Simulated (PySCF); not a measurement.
# C₂H₈BPS: core binding energies at several levels of theory, part 2 of 4

PySCF 2.14.0. Atoms count from 0. The steps go on from the part before.

## (5) X-ray photoelectron lines: PBE0, X2C

What the job is given:

```
{"job": {"kind": "xps", "xc": "PBE0"}, "charge": 0, "multiplicity": 1}
C      2.321188     0.013661     0.123882
S      0.950883    -1.102708     0.527745
B     -0.539239    -0.290541    -0.020319
C     -1.890977    -1.067528     0.190231
P     -0.490276     1.364781    -0.991233
H      2.311485     0.899534     0.774079
H      2.274908     0.326964    -0.928855
H      3.254081    -0.540724     0.290767
H     -1.761412    -2.097062     0.556122
H     -2.472783    -1.102710    -0.746112
H     -2.517458    -0.523153     0.917862
H      0.319362     2.142046    -0.114140
H     -1.738926     1.896296    -0.558601
```

Level: delta-SCF UKS PBE0, pcX-2 on the ionised atom, pcseg-1 elsewhere, spin-free X2C.

Log:

```text
ground state, core basis on atom 0 (C), 149 functions
  cycle   1  E = -846.73721154  |g| = 3.05e-01
  cycle   2  E = -846.73837195  |g| = 3.09e-01
  cycle   3  E = -846.76519159  |g| = 3.33e-02
  cycle   4  E = -846.76541839  |g| = 1.97e-02
  cycle   5  E = -846.76553630  |g| = 4.64e-03
  cycle   6  E = -846.76554420  |g| = 7.89e-04
  cycle   7  E = -846.76554350  |g| = 2.31e-04
  E(ground) = -846.76498916 Eh
hole in C 1s of atom 0
  cycle   1  E = -835.50918754  |g| = 1.51e+00
  cycle   2  E = -834.86059708  |g| = 1.77e+00
  cycle   3  E = -836.02124831  |g| = 3.26e-01
  cycle   4  E = -836.06292821  |g| = 1.44e-01
  cycle   5  E = -836.07519228  |g| = 3.82e-02
  cycle   6  E = -836.07604066  |g| = 7.16e-03
  cycle   7  E = -836.07607906  |g| = 2.59e-03
  cycle   8  E = -836.07608596  |g| = 1.38e-03
  cycle   9  E = -836.07608808  |g| = 4.51e-04
  E(ion) = -836.07557667 Eh   <S^2> = 0.7660   hole on atom = 1.000   binding energy = 290.874 eV
ground state, core basis on atom 1 (S), 160 functions
  cycle   1  E = -846.90224044  |g| = 2.77e-01
  cycle   2  E = -846.90231751  |g| = 3.16e-02
  cycle   3  E = -846.90229407  |g| = 2.47e-02
  cycle   4  E = -846.90242183  |g| = 5.90e-03
  cycle   5  E = -846.90243092  |g| = 1.10e-03
  cycle   6  E = -846.90243123  |g| = 1.55e-04
  E(ground) = -846.90222236 Eh
hole in S 1s of atom 1
  cycle   1  E = -754.76578665  |g| = 5.13e+00
  cycle   2  E = -754.94596914  |g| = 2.17e+00
  cycle   3  E = -755.43587730  |g| = 9.65e-01
  cycle   4  E = -755.94449456  |g| = 2.40e-01
  cycle   5  E = -755.97761261  |g| = 5.44e-02
  cycle   6  E = -755.97904127  |g| = 2.29e-02
  cycle   7  E = -755.97933129  |g| = 5.56e-03
  cycle   8  E = -755.97935242  |g| = 1.48e-03
  cycle   9  E = -755.97935449  |g| = 4.60e-04
  E(ion) = -755.97913178 Eh   <S^2> = 0.7516   hole on atom = 1.000   binding energy = 2474.143 eV
hole in S 2p of atom 1
  cycle   1  E = -840.24994272  |g| = 1.52e+00
  cycle   2  E = -840.11834900  |g| = 1.25e+00
  cycle   3  E = -840.63997314  |g| = 2.60e-01
  cycle   4  E = -840.68212088  |g| = 9.11e-02
  cycle   5  E = -840.68714229  |g| = 3.91e-02
  cycle   6  E = -840.68802541  |g| = 6.63e-03
  cycle   7  E = -840.68804963  |g| = 1.60e-03
  cycle   8  E = -840.68805274  |g| = 6.11e-04
  cycle   9  E = -840.68805233  |g| = 2.62e-04
  E(ion) = -840.68783476 Eh   <S^2> = 0.7534   hole on atom = 1.001   binding energy = 169.102 eV
  2p3/2 = 168.606 eV   2p1/2 = 169.826 eV
ground state, core basis on atom 2 (B), 149 functions
  cycle   1  E = -846.76026042  |g| = 4.58e-02
  cycle   2  E = -846.76020527  |g| = 1.98e-02
  cycle   3  E = -846.76020863  |g| = 1.94e-02
  cycle   4  E = -846.76032991  |g| = 9.63e-04
  cycle   5  E = -846.76033100  |g| = 1.78e-04
  E(ground) = -846.75979054 Eh
hole in B 1s of atom 2
  cycle   1  E = -839.13801331  |g| = 1.19e+00
  cycle   2  E = -837.91027623  |g| = 1.85e+00
  cycle   3  E = -839.49159212  |g| = 3.83e-01
  cycle   4  E = -839.55647687  |g| = 2.10e-01
  cycle   5  E = -839.58191425  |g| = 6.12e-02
  cycle   6  E = -839.58467666  |g| = 1.48e-02
  cycle   7  E = -839.58487945  |g| = 6.23e-03
  cycle   8  E = -839.58496166  |g| = 3.72e-03
  cycle   9  E = -839.58503357  |g| = 2.10e-03
  cycle  10  E = -839.58506226  |g| = 9.05e-04
  cycle  11  E = -839.58506458  |g| = 3.53e-04
  E(ion) = -839.58456844 Eh   <S^2> = 0.8146   hole on atom = 1.000   binding energy = 195.248 eV
ground state, core basis on atom 3 (C), 149 functions
  cycle   1  E = -846.76402784  |g| = 5.76e-02
  cycle   2  E = -846.76401880  |g| = 1.18e-02
  cycle   3  E = -846.76401199  |g| = 1.26e-02
  cycle   4  E = -846.76405859  |g| = 1.28e-03
  cycle   5  E = -846.76405936  |g| = 1.33e-04
  E(ground) = -846.76360613 Eh
hole in C 1s of atom 3
  cycle   1  E = -835.56061357  |g| = 1.51e+00
  cycle   2  E = -835.20831261  |g| = 1.56e+00
  cycle   3  E = -836.07556828  |g| = 2.89e-01
  cycle   4  E = -836.09971400  |g| = 1.73e-01
  cycle   5  E = -836.11868856  |g| = 2.31e-02
  cycle   6  E = -836.11898955  |g| = 6.40e-03
  cycle   7  E = -836.11901875  |g| = 2.22e-03
  cycle   8  E = -836.11902343  |g| = 1.14e-03
  cycle   9  E = -836.11902464  |g| = 4.00e-04
  E(ion) = -836.11850555 Eh   <S^2> = 0.7622   hole on atom = 1.000   binding energy = 289.668 eV
ground state, core basis on atom 4 (P), 160 functions
  cycle   1  E = -846.85945994  |g| = 2.42e-01
  cycle   2  E = -846.85953678  |g| = 2.41e-02
  cycle   3  E = -846.85954780  |g| = 1.48e-02
  cycle   4  E = -846.85958340  |g| = 3.18e-03
  cycle   5  E = -846.85958644  |g| = 3.22e-04
  E(ground) = -846.85937171 Eh
hole in P 1s of atom 4
  cycle   1  E = -766.80735282  |g| = 4.76e+00
  cycle   2  E = -767.20980892  |g| = 1.97e+00
  cycle   3  E = -767.71078892  |g| = 6.46e-01
  cycle   4  E = -767.90464229  |g| = 2.61e-01
  cycle   5  E = -767.94490565  |g| = 9.99e-02
  cycle   6  E = -767.95092065  |g| = 1.79e-02
  cycle   7  E = -767.95109064  |g| = 7.13e-03
  cycle   8  E = -767.95111902  |g| = 1.51e-03
  cycle   9  E = -767.95112035  |g| = 3.27e-04
  E(ion) = -767.95099337 Eh   <S^2> = 0.7518   hole on atom = 1.000   binding energy = 2147.206 eV
hole in P 2p of atom 4
  cycle   1  E = -841.48097122  |g| = 1.37e+00
  cycle   2  E = -841.48472344  |g| = 1.04e+00
  cycle   3  E = -841.82611631  |g| = 2.32e-01
  cycle   4  E = -841.85563877  |g| = 1.10e-01
  cycle   5  E = -841.86304974  |g| = 3.54e-02
  cycle   6  E = -841.86378353  |g| = 7.01e-03
  cycle   7  E = -841.86381166  |g| = 1.52e-03
  cycle   8  E = -841.86381237  |g| = 6.82e-04
  cycle   9  E = -841.86381330  |g| = 1.64e-04
  E(ion) = -841.86371433 Eh   <S^2> = 0.7527   hole on atom = 1.002   binding energy = 135.939 eV
  2p3/2 = 135.704 eV   2p1/2 = 136.586 eV
```

It took 48 s on 1 thread of Arm Neoverse V2, shared host; peak memory 0.69 GiB.

The holes in one table. −ε is the ground-state orbital energy:

| hole | stands for | environment | ΔSCF (eV; 2p as the shell's mean) | −ε (eV) | ⟨S²⟩ |
| --- | --- | --- | --- | --- | --- |
| C1s on C0 | C0 | methyl carbon bonded to S | 290.87 | 279.3 | 0.766 |
| S1s on S1 | S1 | sulfur bonded to C, B | 2474.14 | 2429.9 | 0.752 |
| S2p on S1 | S1 | sulfur bonded to C, B | 169.01 | 161.5 | 0.753 |
| B1s on B2 | B2 | boron bonded to C, P, S | 195.25 | 185.3 | 0.815 |
| C1s on C3 | C3 | methyl carbon bonded to B | 289.67 | 277.9 | 0.762 |
| P1s on P4 | P4 | phosphorus bonded to B, 2 H | 2147.21 | 2106.2 | 0.752 |
| P2p on P4 | P4 | phosphorus bonded to B, 2 H | 136.00 | 128.7 | 0.753 |

With the spin-orbit splitting: S1 2p3/2 168.61, 2p1/2 169.83 eV; P4 2p3/2 135.70, 2p1/2 136.59 eV. The table gives each 2p level as the mean over the whole 2p shell (two parts 2p3/2, one part 2p1/2), which differs a little from the single hole in the log.

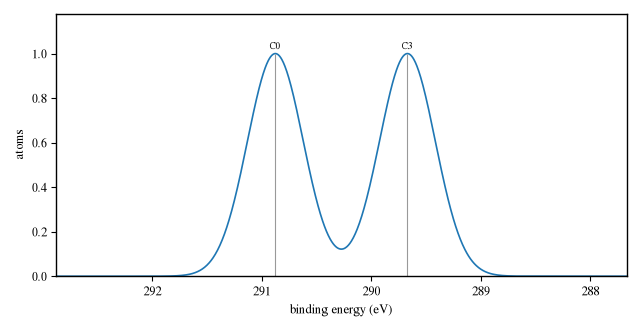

The C1s photoelectron lines, weighted by the number of atoms. Lines are broadened to a width of 0.60 eV (Gaussian).

## (6) Core-electron binding energies: PBE, X2C

Same as in step 5 but for these lines:

```diff
@@ -1,2 +1,2 @@
-{"job": {"kind": "xps", "xc": "PBE0"}, "charge": 0, "multiplicity": 1}
+{"job": {"kind": "xps", "xc": "PBE"}, "charge": 0, "multiplicity": 1}
 C      2.321188     0.013661     0.123882
```

Method: delta-SCF UKS PBE, pcX-2 on the ionised atom, pcseg-1 elsewhere, spin-free X2C.

Log:

```text
ground state, core basis on atom 0 (C), 149 functions
  cycle   1  E = -846.62082014  |g| = 4.68e-01
  cycle   2  E = -846.53609713  |g| = 7.10e-01
  cycle   3  E = -846.68277748  |g| = 9.22e-02
  cycle   4  E = -846.68525114  |g| = 3.89e-02
  cycle   5  E = -846.68570257  |g| = 1.20e-02
  cycle   6  E = -846.68574983  |g| = 2.86e-03
  cycle   7  E = -846.68575242  |g| = 7.68e-04
  cycle   8  E = -846.68575026  |g| = 2.27e-04
  E(ground) = -846.68506684 Eh
hole in C 1s of atom 0
  cycle   1  E = -835.44325597  |g| = 1.52e+00
  cycle   2  E = -833.26353655  |g| = 2.45e+00
  cycle   3  E = -835.67959344  |g| = 6.77e-01
  cycle   4  E = -835.82633750  |g| = 5.08e-01
  cycle   5  E = -836.00581804  |g| = 1.02e-01
  cycle   6  E = -836.00955415  |g| = 5.45e-02
  cycle   7  E = -836.01149002  |g| = 2.00e-02
  cycle   8  E = -836.01174436  |g| = 3.62e-03
  cycle   9  E = -836.01175195  |g| = 9.07e-04
  cycle  10  E = -836.01175259  |g| = 4.07e-04
  E(ion) = -836.01111033 Eh   <S^2> = 0.7629   hole on atom = 1.000   binding energy = 290.453 eV
ground state, core basis on atom 1 (S), 160 functions
  cycle   1  E = -846.82332135  |g| = 3.54e-01
  cycle   2  E = -846.82333530  |g| = 4.87e-02
  cycle   3  E = -846.82303543  |g| = 4.85e-02
  cycle   4  E = -846.82354746  |g| = 1.43e-02
  cycle   5  E = -846.82361419  |g| = 3.50e-03
  cycle   6  E = -846.82361745  |g| = 7.91e-04
  cycle   7  E = -846.82361695  |g| = 1.73e-04
  E(ground) = -846.82335108 Eh
hole in S 1s of atom 1
  cycle   1  E = -754.72736872  |g| = 5.17e+00
  cycle   2  E = -752.91658221  |g| = 2.88e+00
  cycle   3  E = -743.79860628  |g| = 3.11e+00
  cycle   4  E = -755.91067847  |g| = 2.19e-01
  cycle   5  E = -755.91863705  |g| = 2.16e-01
  cycle   6  E = -755.94848788  |g| = 5.25e-02
  cycle   7  E = -755.95001850  |g| = 1.18e-02
  cycle   8  E = -755.95009222  |g| = 3.58e-03
  cycle   9  E = -755.95009535  |g| = 2.47e-03
  cycle  10  E = -755.95009911  |g| = 5.60e-04
  cycle  11  E = -755.95009903  |g| = 1.28e-04
  E(ion) = -755.94981495 Eh   <S^2> = 0.7512   hole on atom = 1.000   binding energy = 2472.795 eV
hole in S 2p of atom 1
  cycle   1  E = -840.18156527  |g| = 1.53e+00
  cycle   2  E = -838.24187183  |g| = 2.00e+00
  cycle   3  E = -840.00363858  |g| = 9.20e-01
  cycle   4  E = -840.60298808  |g| = 1.73e-01
  cycle   5  E = -840.56428999  |g| = 2.95e-01
  cycle   6  E = -840.62179031  |g| = 3.60e-02
  cycle   7  E = -840.62269721  |g| = 1.28e-02
  cycle   8  E = -840.62281113  |g| = 3.13e-03
  cycle   9  E = -840.62281707  |g| = 8.03e-04
  cycle  10  E = -840.62281699  |g| = 2.17e-04
  E(ion) = -840.62253750 Eh   <S^2> = 0.7519   hole on atom = 1.001   binding energy = 168.733 eV
  2p3/2 = 168.211 eV   2p1/2 = 169.445 eV
ground state, core basis on atom 2 (B), 149 functions
  cycle   1  E = -846.68010095  |g| = 5.61e-02
  cycle   2  E = -846.67990418  |g| = 2.87e-02
  cycle   3  E = -846.67965990  |g| = 3.95e-02
  cycle   4  E = -846.68016687  |g| = 3.30e-03
  cycle   5  E = -846.68017121  |g| = 8.60e-04
  cycle   6  E = -846.68016954  |g| = 9.54e-05
  E(ground) = -846.67948320 Eh
hole in B 1s of atom 2
  cycle   1  E = -839.07343408  |g| = 1.20e+00
  cycle   2  E = -836.91207225  |g| = 2.29e+00
  cycle   3  E = -839.38412152  |g| = 4.59e-01
  cycle   4  E = -839.35532076  |g| = 4.97e-01
  cycle   5  E = -839.48667425  |g| = 2.10e-01
  cycle   6  E = -839.52309625  |g| = 5.26e-02
  cycle   7  E = -839.52513880  |g| = 1.91e-02
  cycle   8  E = -839.52534881  |g| = 5.14e-03
  cycle   9  E = -839.52536705  |g| = 1.98e-03
  cycle  10  E = -839.52537129  |g| = 9.41e-04
  cycle  11  E = -839.52537230  |g| = 4.88e-04
  E(ion) = -839.52473002 Eh   <S^2> = 0.7938   hole on atom = 1.000   binding energy = 194.691 eV
ground state, core basis on atom 3 (C), 149 functions
  cycle   1  E = -846.68459480  |g| = 7.18e-02
  cycle   2  E = -846.68455275  |g| = 1.73e-02
  cycle   3  E = -846.68447466  |g| = 2.36e-02
  cycle   4  E = -846.68462816  |g| = 2.19e-03
  cycle   5  E = -846.68463070  |g| = 5.36e-04
  cycle   6  E = -846.68463263  |g| = 1.13e-04
  E(ground) = -846.68406852 Eh
hole in C 1s of atom 3
  cycle   1  E = -835.49354410  |g| = 1.52e+00
  cycle   2  E = -834.32475660  |g| = 2.08e+00
  cycle   3  E = -835.91066212  |g| = 4.75e-01
  cycle   4  E = -835.89380783  |g| = 4.93e-01
  cycle   5  E = -836.05009581  |g| = 7.88e-02
  cycle   6  E = -836.05262180  |g| = 4.71e-02
  cycle   7  E = -836.05428196  |g| = 9.79e-03
  cycle   8  E = -836.05433998  |g| = 3.33e-03
  cycle   9  E = -836.05434815  |g| = 5.00e-04
  cycle  10  E = -836.05434793  |g| = 2.47e-04
  E(ion) = -836.05370538 Eh   <S^2> = 0.7601   hole on atom = 1.000   binding energy = 289.267 eV
ground state, core basis on atom 4 (P), 160 functions
  cycle   1  E = -846.78039229  |g| = 3.09e-01
  cycle   2  E = -846.78046768  |g| = 3.87e-02
  cycle   3  E = -846.78039210  |g| = 3.08e-02
  cycle   4  E = -846.78053349  |g| = 1.36e-02
  cycle   5  E = -846.78059630  |g| = 2.28e-03
  cycle   6  E = -846.78059760  |g| = 6.04e-04
  cycle   7  E = -846.78060215  |g| = 1.11e-04
  E(ground) = -846.78035184 Eh
hole in P 1s of atom 4
  cycle   1  E = -766.76622223  |g| = 4.79e+00
  cycle   2  E = -764.54771673  |g| = 2.92e+00
  cycle   3  E = -757.84349306  |g| = 2.98e+00
  cycle   4  E = -767.82650264  |g| = 3.96e-01
  cycle   5  E = -767.78452770  |g| = 4.83e-01
  cycle   6  E = -767.91452564  |g| = 8.89e-02
  cycle   7  E = -767.91862708  |g| = 3.14e-02
  cycle   8  E = -767.91924956  |g| = 1.28e-02
  cycle   9  E = -767.91934524  |g| = 3.40e-03
  cycle  10  E = -767.91935189  |g| = 8.34e-04
  cycle  11  E = -767.91935160  |g| = 3.02e-04
  E(ion) = -767.91921746 Eh   <S^2> = 0.7513   hole on atom = 1.000   binding energy = 2145.921 eV
hole in P 2p of atom 4
  cycle   1  E = -841.41352819  |g| = 1.38e+00
  cycle   2  E = -839.29269649  |g| = 1.95e+00
  cycle   3  E = -841.23639443  |g| = 8.39e-01
  cycle   4  E = -841.79078894  |g| = 1.24e-01
  cycle   5  E = -841.78539847  |g| = 1.52e-01
  cycle   6  E = -841.79813425  |g| = 5.24e-02
  cycle   7  E = -841.79980037  |g| = 1.44e-02
  cycle   8  E = -841.79994315  |g| = 3.70e-03
  cycle   9  E = -841.79995070  |g| = 9.41e-04
  cycle  10  E = -841.79994991  |g| = 2.93e-04
  E(ion) = -841.79985091 Eh   <S^2> = 0.7516   hole on atom = 1.002   binding energy = 135.526 eV
  2p3/2 = 135.301 eV   2p1/2 = 136.194 eV
```

Run time: 24 s. Hardware: 1 thread of Arm Neoverse V2, shared host; peak memory 0.6 GiB.

The holes in one table. −ε is the ground-state orbital energy:

| hole | stands for | environment | ΔSCF (eV; 2p as the shell's mean) | −ε (eV) | ⟨S²⟩ |
| --- | --- | --- | --- | --- | --- |
| C1s on C0 | C0 | methyl carbon bonded to S | 290.45 | 270.0 | 0.763 |
| S1s on S1 | S1 | sulfur bonded to C, B | 2472.79 | 2403.0 | 0.751 |
| S2p on S1 | S1 | sulfur bonded to C, B | 168.62 | 154.9 | 0.752 |
| B1s on B2 | B2 | boron bonded to C, P, S | 194.69 | 177.6 | 0.794 |
| C1s on C3 | C3 | methyl carbon bonded to B | 289.27 | 268.6 | 0.760 |
| P1s on P4 | P4 | phosphorus bonded to B, 2 H | 2145.92 | 2081.1 | 0.751 |
| P2p on P4 | P4 | phosphorus bonded to B, 2 H | 135.60 | 122.6 | 0.752 |

With the spin-orbit splitting: S1 2p3/2 168.21, 2p1/2 169.44 eV; P4 2p3/2 135.30, 2p1/2 136.19 eV. The table gives each 2p level as the mean over the whole 2p shell (two parts 2p3/2, one part 2p1/2), which differs a little from the single hole in the log.

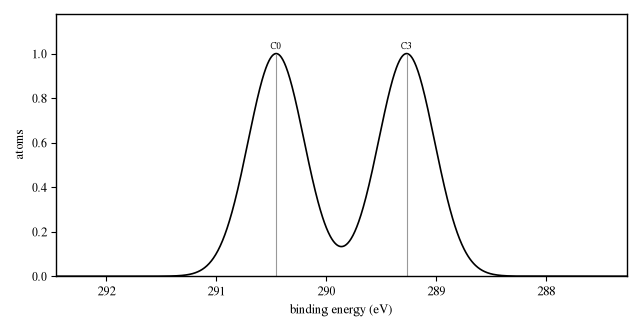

The C1s photoelectron lines, weighted by the number of atoms. Lines are broadened to a width of 0.60 eV (Gaussian).

[end of part 2 of 4]
